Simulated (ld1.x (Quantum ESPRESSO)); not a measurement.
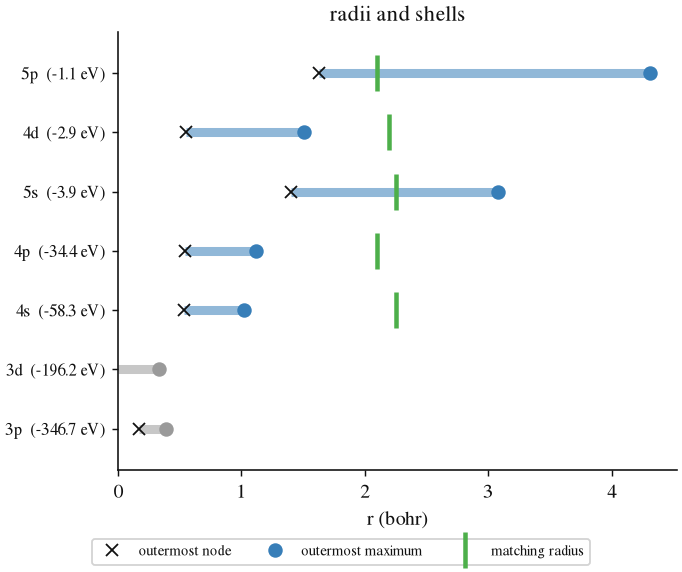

Fig. 1: Outer shells of the all-electron reference atom: each bar runs from the outermost node (or the nucleus) to the outermost maximum of u(r); the tick is the radius chosen for the pseudo-wave. Shells without a tick have no pseudo-wave of their own. Levels, nodes and maxima are from ld1.x, scalar-relativistic.

- Radii against the shells: 4s: 2.25 bohr, outside the maximum; 4p: 2.10 bohr, outside the maximum; 5s: 2.25 bohr, between node and maximum; 4d: 2.20 bohr, outside the maximum; 5p: 2.10 bohr, between node and maximum.

# Pseudopotential generation for Nb

Niobium (Nb, Z = 41), core [Ar] 3d10, reference valence 4s2 4p6 4d4 5s1 5p0, valence charge 13. Computed at this level: PAW potential, BLYP, scalar-relativistic, made with ld1.x (Quantum ESPRESSO) 7.5.

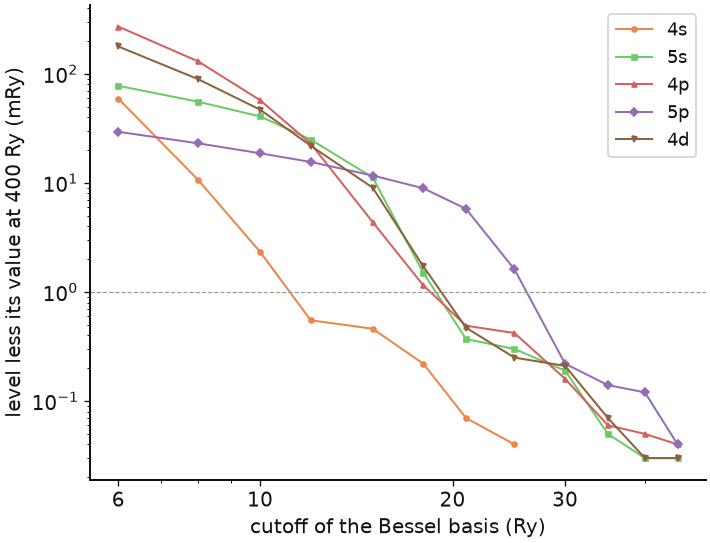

Fig. 2: The pseudo-atom Hamiltonian at the reference potential is diagonalised in spherical Bessel functions (20 bohr box) up to the cutoff. Curves: distance of each valence level from its value at 400 Ry.

- Cutoffs for 10 and 1 mRy in the occupation-weighted sum of levels: 21 Ry and 35 Ry, on the ladder of cutoffs that was run.
- Cutoffs from which each level stays within 1 mRy: 4s: 12 Ry; 5s: 21 Ry; 4p: 21 Ry; 5p: 30 Ry; 4d: 21 Ry.

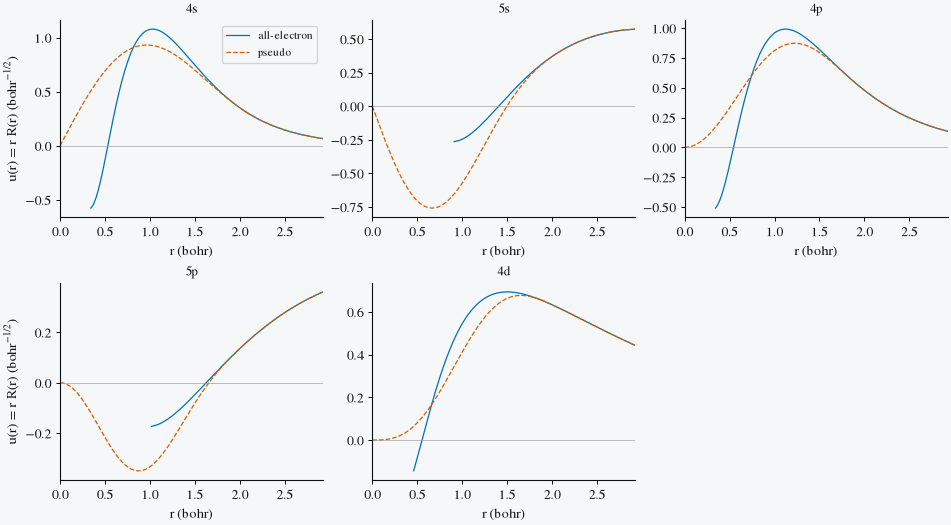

Fig. 3: Pseudo-waves (dashed) against the all-electron radial functions (solid). The innermost oscillations of some all-electron curves aren't drawn. Reference configuration 4s2 4p6 4d4 5s1 5p0.

- Matching radii: 4s at 2.25 bohr; 5s at 2.25 bohr; 4p at 2.10 bohr; 5p at 2.10 bohr; 4d at 2.20 bohr. The curves merge smoothly, so the plot gives these only roughly.
- Nodes of the pseudo-waves: 4s has no node; 5s has a node at about 1.5 bohr; 4p has no node; 5p has a node at about 1.7 bohr; 4d has no node. A node in 5s and 5p is allowed, since a lower shell of the same l is also in the valence.

These pictures come from the run below.

Input file:
```
 &input
   title='Nb', zed=41., rel=1, dft='BLYP', iswitch=3,
   config='[Kr] 4d4 5s1 5p0',
   nld=3, rlderiv=2.45, eminld=-6.0, emaxld=5.0, deld=0.02
 /
 &inputp
   pseudotype=3, lpaw=.true., tm=.true., lloc=-2, rcloc=1.70,
   nlcc=.true., new_core_ps=.true., rcore=1.15,
   which_augfun='BESSEL', rmatch_augfun=1.75,
   file_pseudopw='Nb.UPF', file_wfcaegen='ae.wfc', file_wfcncgen='nc.wfc', file_beta='beta', file_chi='chi', file_wfcusgen='us.wfc'
 /
6
4S  1  0   2.00   0.00  1.75  2.25  0.0
5S  2  0   1.00   0.00  1.75  2.25  0.0
4P  2  1   6.00   0.00  2.00  2.10  0.0
5P  3  1   0.00   0.00  2.00  2.10  0.0
4D  3  2   4.00   0.00  1.85  2.20  0.0
4D  3  2   0.00   3.30  1.85  2.20  0.0
 &test
   configts(1)='4s2 4p6 4d4 5s1 5p0'
 /
```

Input of the test run:
```
 &input
   title='Nb', zed=41., rel=1, dft='BLYP', iswitch=2,
   config='[Kr] 4d4 5s1 5p0'
 /
 &test
   file_pseudo='Nb.UPF', nconf=8,
   configts(1)='4s2 4p6 4d4 5s1 5p0',
   configts(2)='4s2 4p6 4d4 5s0 5p0',
   configts(3)='4s2 4p6 4d3 5s0 5p0',
   configts(4)='4s2 4p6 4d2 5s0 5p0',
   configts(5)='4s2 4p6 4d4.5 5s0.5 5p0',
   configts(6)='4s2 4p6 4d3 5s2 5p0',
   configts(7)='4s1 4p6 4d4 5s1 5p0',
   configts(8)='4s2 4p6 4d4 5s0 5p1'
 /
```

Launched with:
```bash
ld1.x < Nb.in > Nb.out
```

Log:
```
     Program LD1 v.7.5
     --------------------------- All-electron run ----------------------------

     Nb
     scalar relativistic calculation

     atomic number is 41.00
     dft =BLYP   lsd =0 sic =0 latt =0  beta=0.20 tr2=1.0E-14
     Exchange-correlation= BLYP
                           (   1   3   1   3   0   0   0)
     mesh =1227 r(mesh) = 100.62774 a.u. xmin = -7.00 dx = 0.01250
     1 Ry =  13.60569312 eV, c = 137.03599908

     n l     nl                  e(Ry)          e(Ha)          e(eV)
     1 0     1S 1( 2.00)     -1382.6734      -691.3367    -18812.2294
     2 0     2S 1( 2.00)      -193.3952       -96.6976     -2631.2756
     2 1     2P 1( 6.00)      -172.7064       -86.3532     -2349.7908
     3 0     3S 1( 2.00)       -32.2389       -16.1195      -438.6329
     3 1     3P 1( 6.00)       -25.4786       -12.7393      -346.6534
     4 0     4S 1( 2.00)        -4.2833        -2.1416       -58.2771
     4 1     4P 1( 6.00)        -2.5261        -1.2631       -34.3700
     3 2     3D 1(10.00)       -14.4214        -7.2107      -196.2131
     4 2     4D 1( 4.00)        -0.2145        -0.1073        -2.9184
     5 0     5S 1( 1.00)        -0.2887        -0.1444        -3.9284
     5 1     5P 1( 0.00)        -0.0780        -0.0390        -1.0614

     final scf error:  6.2E-15 reached in  31 iterations

     Etot =   -7640.273229 Ry,   -3820.136615 Ha, -103951.212936 eV

     Ekin =    7867.058705 Ry,    3933.529352 Ha,  107036.786518 eV
     Encl =  -18405.742738 Ry,   -9202.871369 Ha, -250422.887387 eV
     Eh   =    3136.783801 Ry,    1568.391900 Ha,   42678.117788 eV
     Exc  =    -238.372998 Ry,    -119.186499 Ha,   -3243.229854 eV

     normalization and overlap integrals

     s(1S/1S) =  1.000000  <r> =   0.0361  <r2> =    0.0018  r(max) =   0.0235
     s(2S/2S) =  1.000000  <r> =   0.1580  <r2> =    0.0294  r(max) =   0.1335
     s(2P/2P) =  1.000000  <r> =   0.1377  <r2> =    0.0232  r(max) =   0.1066
     s(3S/3S) =  1.000000  <r> =   0.4434  <r2> =    0.2253  r(max) =   0.3961
     s(3P/3P) =  1.000000  <r> =   0.4460  <r2> =    0.2316  r(max) =   0.3912
     s(4S/4S) =  1.000000  <r> =   1.1578  <r2> =    1.5217  r(max) =   1.0242
     s(4P/4P) =  1.000000  <r> =   1.3026  <r2> =    1.9511  r(max) =   1.1179
     s(3D/3D) =  1.000000  <r> =   0.4331  <r2> =    0.2263  r(max) =   0.3325
     s(4D/4D) =  1.000000  <r> =   2.2280  <r2> =    6.3614  r(max) =   1.5090
     s(5S/5S) =  1.000000  <r> =   3.7277  <r2> =   16.0144  r(max) =   3.0769
     s(5P/5P) =  1.000000  <r> =   5.5635  <r2> =   36.7510  r(max) =   4.3121

     ------------------------ End of All-electron run ------------------------

     --------------------- Generating PAW atomic setup --------------------

      Generating local potential from pseudized AE potential:
      Matching radius rcloc =   1.7000
      Enforcing V''(0)=0 (lloc=-2)

      Local pseudo, rcloc= 1.710 Estimated cut-off energy=    10.94 Ry

      Computing core charge for nlcc:

       r > 1.16 : true rho core
      Core charge pseudized with two Bessel functions
      Integrated core pseudo-charge :   2.92
      Wfc-us  4S rcutus= 2.251  Estimated cut-off energy=    11.31 Ry
      Wfc-us  5S rcutus= 2.251  Estimated cut-off energy=    23.16 Ry
      Wfc-us  4P rcutus= 2.088  Estimated cut-off energy=    19.51 Ry
      Wfc-us  5P rcutus= 2.088  Estimated cut-off energy=    36.16 Ry
      Wfc-us  4D rcutus= 2.196  Estimated cut-off energy=    23.70 Ry
      Wfc-us  4D rcutus= 2.196  Estimated cut-off energy=    45.11 Ry

     Required augmentation: BESSEL   radius:    1.750000
     Suggested rho cutoff for augmentation:  32.30 Ry

     Estimated PAW energy = -334.557345 Ryd

     The PAW screened D coefficients
    -0.15740     1.80090     0.00000     0.00000     0.00000     0.00000
     1.80090     1.02763     0.00000     0.00000     0.00000     0.00000
     0.00000     0.00000    -1.07233     0.03550     0.00000     0.00000
     0.00000     0.00000     0.03550    -0.10171     0.00000     0.00000
     0.00000     0.00000     0.00000     0.00000    -0.31494    -0.24663
     0.00000     0.00000     0.00000     0.00000    -0.24663    -2.75691

     The PAW descreened D coefficients (US)
     0.83765    -0.33174     0.00000     0.00000     0.00000     0.00000
    -0.33174    -1.05014     0.00000     0.00000     0.00000     0.00000
     0.00000     0.00000     0.41327    -0.48851     0.00000     0.00000
     0.00000     0.00000    -0.48851    -0.49173     0.00000     0.00000
     0.00000     0.00000     0.00000     0.00000     0.54274    -1.02157
     0.00000     0.00000     0.00000     0.00000    -1.02157    -5.59095

     ------------------- End of pseudopotential generation -------------------

     --------------------------- All-electron run ----------------------------

     Nb
     scalar relativistic calculation

     atomic number is 41.00
     dft = SLA  LYP  B88  BLYP   lsd =0 sic =0 latt =0  beta=0.20 tr2=1.0E-14
     Exchange-correlation=  SLA  LYP  B88  BLYP
                           (   1   3   1   3   0   0   0)
     mesh =1227 r(mesh) = 100.62774 a.u. xmin = -7.00 dx = 0.01250
     1 Ry =  13.60569312 eV, c = 137.03599908

     n l     nl                  e(Ry)          e(Ha)          e(eV)
     1 0     1S 1( 2.00)     -1382.6734      -691.3367    -18812.2294
     2 0     2S 1( 2.00)      -193.3952       -96.6976     -2631.2756
     2 1     2P 1( 6.00)      -172.7064       -86.3532     -2349.7908
     3 0     3S 1( 2.00)       -32.2389       -16.1195      -438.6329
     3 1     3P 1( 6.00)       -25.4786       -12.7393      -346.6534
     4 0     4S 1( 2.00)        -4.2833        -2.1416       -58.2771
     4 1     4P 1( 6.00)        -2.5261        -1.2631       -34.3700
     3 2     3D 1(10.00)       -14.4214        -7.2107      -196.2131
     4 2     4D 1( 4.00)        -0.2145        -0.1073        -2.9184
     5 0     5S 1( 1.00)        -0.2887        -0.1444        -3.9284
     5 1     5P 1( 0.00)        -0.0780        -0.0390        -1.0614

     final scf error:  6.2E-15 reached in  31 iterations

     Etot =   -7640.273229 Ry,   -3820.136615 Ha, -103951.212936 eV

     Ekin =    7867.058705 Ry,    3933.529352 Ha,  107036.786518 eV
     Encl =  -18405.742738 Ry,   -9202.871369 Ha, -250422.887387 eV
     Eh   =    3136.783801 Ry,    1568.391900 Ha,   42678.117788 eV
     Exc  =    -238.372998 Ry,    -119.186499 Ha,   -3243.229854 eV

     normalization and overlap integrals

     s(1S/1S) =  1.000000  <r> =   0.0361  <r2> =    0.0018  r(max) =   0.0235
     s(2S/2S) =  1.000000  <r> =   0.1580  <r2> =    0.0294  r(max) =   0.1335
     s(2P/2P) =  1.000000  <r> =   0.1377  <r2> =    0.0232  r(max) =   0.1066
     s(3S/3S) =  1.000000  <r> =   0.4434  <r2> =    0.2253  r(max) =   0.3961
     s(3P/3P) =  1.000000  <r> =   0.4460  <r2> =    0.2316  r(max) =   0.3912
     s(4S/4S) =  1.000000  <r> =   1.1578  <r2> =    1.5217  r(max) =   1.0242
     s(4P/4P) =  1.000000  <r> =   1.3026  <r2> =    1.9511  r(max) =   1.1179
     s(3D/3D) =  1.000000  <r> =   0.4331  <r2> =    0.2263  r(max) =   0.3325
     s(4D/4D) =  1.000000  <r> =   2.2280  <r2> =    6.3614  r(max) =   1.5090
     s(5S/5S) =  1.000000  <r> =   3.7277  <r2> =   16.0144  r(max) =   3.0769
     s(5P/5P) =  1.000000  <r> =   5.5635  <r2> =   36.7510  r(max) =   4.3121

     ------------------------ End of All-electron run ------------------------

     Computing logarithmic derivative in   2.44171
     Computing logarithmic derivative in   2.44171
     Computing the partial wave expansion
     R is outside the sphere for l=    0 j= 0.00
     R is outside the sphere for l=    0 j= 0.00
     R is outside the sphere for l=    1 j= 0.00
     R is outside the sphere for l=    1 j= 0.00
     R is outside the sphere for l=    2 j= 0.00
     R is outside the sphere for l=    2 j= 0.00

     ---------------------- Testing the pseudopotential ----------------------

     Nb
     scalar relativistic calculation

     atomic number is 41.00   valence charge is 13.00
     dft = SLA  LYP  B88  BLYP   lsd =0 sic =0 latt =0  beta=0.20 tr2=1.0E-14
     mesh =1227 r(mesh) = 100.62774 xmin = -7.00 dx = 0.01250

     n l     nl             e AE (Ry)        e PS (Ry)    De AE-PS (Ry)
     1 0     4S   1( 2.00)       -4.28329       -4.28326       -0.00002
     2 1     4P   1( 6.00)       -2.52615       -2.52613       -0.00002
     3 2     4D   1( 4.00)       -0.21450       -0.21449       -0.00001
     2 0     5S   1( 1.00)       -0.28873       -0.28874        0.00000
     3 1     5P   1( 0.00)       -0.07801       -0.07801       -0.00000

     eps = 5.4E-15  iter =103

     Etot =   -7640.273229 Ry,   -3820.136615 Ha, -103951.212936 eV
     Etotps =  -334.557328 Ry,    -167.278664 Ha,   -4551.884336 eV

     Ekin =     163.417903 Ry,      81.708952 Ha,    2223.413840 eV
     Encl =    -352.283063 Ry,    -176.141531 Ha,   -4793.055243 eV
     Ehrt =      92.680893 Ry,      46.340447 Ha,    1260.987795 eV
     Ecxc =    -238.373062 Ry,    -119.186531 Ha,   -3243.230728 eV
     (Ecc =      -4.818549 Ry,      -2.409274 Ha,     -65.559699 eV)

     ---------------------- End of pseudopotential test ----------------------
```

Output of the test run (extracts):
```
     ---------------------- Testing the pseudopotential ----------------------

     Nb
     scalar relativistic calculation

     atomic number is 41.00   valence charge is 13.00
     dft =SLA  LYP  B88  BLYP   lsd =0 sic =0 latt =0  beta=0.20 tr2=1.0E-14
     mesh =1227 r(mesh) = 100.62774 xmin = -7.00 dx = 0.01250

     n l     nl             e AE (Ry)        e PS (Ry)    De AE-PS (Ry)
     1 0     4S   1( 2.00)       -4.28329       -4.28326       -0.00002
     2 1     4P   1( 6.00)       -2.52615       -2.52613       -0.00002
     3 2     4D   1( 4.00)       -0.21450       -0.21449       -0.00001
     2 0     5S   1( 1.00)       -0.28873       -0.28874        0.00000
     3 1     5P   1( 0.00)       -0.07801       -0.07801       -0.00000

     eps = 4.3E-15  iter =111

     Etot =   -7640.273230 Ry,   -3820.136615 Ha, -103951.212937 eV
     Etotps =  -334.557328 Ry,    -167.278664 Ha,   -4551.884336 eV

     Ekin =     163.417903 Ry,      81.708952 Ha,    2223.413840 eV
     Encl =    -352.283063 Ry,    -176.141531 Ha,   -4793.055243 eV
     Ehrt =      92.680893 Ry,      46.340447 Ha,    1260.987795 eV
     Ecxc =    -238.373062 Ry,    -119.186531 Ha,   -3243.230728 eV
     (Ecc =      -4.818549 Ry,      -2.409274 Ha,     -65.559699 eV)

     ---------------------- End of pseudopotential test ----------------------

     ---------------------- Testing the pseudopotential ----------------------

     Nb
     scalar relativistic calculation

     atomic number is 41.00   valence charge is 13.00
     dft =SLA  LYP  B88  BLYP   lsd =0 sic =0 latt =0  beta=0.20 tr2=1.0E-14
     mesh =1227 r(mesh) = 100.62774 xmin = -7.00 dx = 0.01250

     n l     nl             e AE (Ry)        e PS (Ry)    De AE-PS (Ry)
     1 0     4S   1( 2.00)       -4.76097       -4.75979       -0.00118
     2 1     4P   1( 6.00)       -3.00577       -3.00520       -0.00057
     3 2     4D   1( 4.00)       -0.68136       -0.68134       -0.00002
     2 0     5S   1( 0.00)       -0.70159       -0.70143       -0.00016
     3 1     5P   1( 0.00)       -0.43026       -0.43030        0.00005

     eps = 7.8E-15  iter = 17

     Etot =   -7639.783068 Ry,   -3819.891534 Ha, -103944.543952 eV
     Etotps =  -334.067268 Ry,    -167.033634 Ha,   -4545.216724 eV
     dEtot_ae =       0.490161 Ry
     dEtot_ps =       0.490060 Ry,   Delta E=       0.000101 Ry

     Ekin =     163.025698 Ry,      81.512849 Ha,    2218.077616 eV
     Encl =    -345.691203 Ry,    -172.845602 Ha,   -4703.368426 eV
     Ehrt =      86.717077 Ry,      43.358538 Ha,    1179.845934 eV
     Ecxc =    -238.118839 Ry,    -119.059419 Ha,   -3239.771849 eV
     (Ecc =      -4.818549 Ry,      -2.409274 Ha,     -65.559699 eV)

     ---------------------- End of pseudopotential test ----------------------

     ---------------------- Testing the pseudopotential ----------------------

     Nb
     scalar relativistic calculation

     atomic number is 41.00   valence charge is 13.00
     dft =SLA  LYP  B88  BLYP   lsd =0 sic =0 latt =0  beta=0.20 tr2=1.0E-14
     mesh =1227 r(mesh) = 100.62774 xmin = -7.00 dx = 0.01250

     n l     nl             e AE (Ry)        e PS (Ry)    De AE-PS (Ry)
     1 0     4S   1( 2.00)       -5.57149       -5.56994       -0.00155
     2 1     4P   1( 6.00)       -3.80328       -3.80240       -0.00088
     3 2     4D   1( 3.00)       -1.39913       -1.39887       -0.00025
     2 0     5S   1( 0.00)       -1.25800       -1.25868        0.00068
     3 1     5P   1( 0.00)       -0.91159       -0.91184        0.00025

     eps = 4.7E-15  iter = 23

     Etot =   -7638.754771 Ry,   -3819.377385 Ha, -103930.553252 eV
     Etotps =  -333.039147 Ry,    -166.519573 Ha,   -4531.228427 eV
     dEtot_ae =       1.518459 Ry
     dEtot_ps =       1.518181 Ry,   Delta E=       0.000277 Ry

     Ekin =     161.940862 Ry,      80.970431 Ha,    2203.317677 eV
     Encl =    -335.136354 Ry,    -167.568177 Ha,   -4559.762385 eV
     Ehrt =      77.621179 Ry,      38.810589 Ha,    1056.089936 eV
     Ecxc =    -237.464834 Ry,    -118.732417 Ha,   -3230.873655 eV
     (Ecc =      -4.818549 Ry,      -2.409274 Ha,     -65.559699 eV)

     ---------------------- End of pseudopotential test ----------------------
```

Results in brief:

- outcome: generated
- cutoffs needed: 21 Ry and 35 Ry (the cutoffs, on a coarse ladder, from which the occupation-weighted sum of valence levels, in a spherical-Bessel basis at the reference potential, stays within 10 and 1 mRy of its value at 400 Ry); ghost states and empty shells don't enter this sum
- ghost test: no ghost state below the valence levels in the s, p, d, f channels (spherical-Bessel basis up to 400 Ry, 20 bohr box)
- configuration tests: test run stopped at test 3 of 7 (negative rho)
- lowest eigenvalue of the overlap operator S in a Bessel basis (separate test): 0.092 (s channel)
- largest excitation error among the tests solved: +3.8 meV (all-electron minus pseudo) for 4s2 4p6 4d3 5s0 5p0
- range over which the phases arctan(r u′/u) at the test radius agree within 0.05 rad (a looser test near the poles than one of phase shifts): s: up to about 4.0 Ry; p: over the whole range computed; d: over the whole range computed
- hardware: 1 CPU thread, shared host
- wall time: 2.5 s
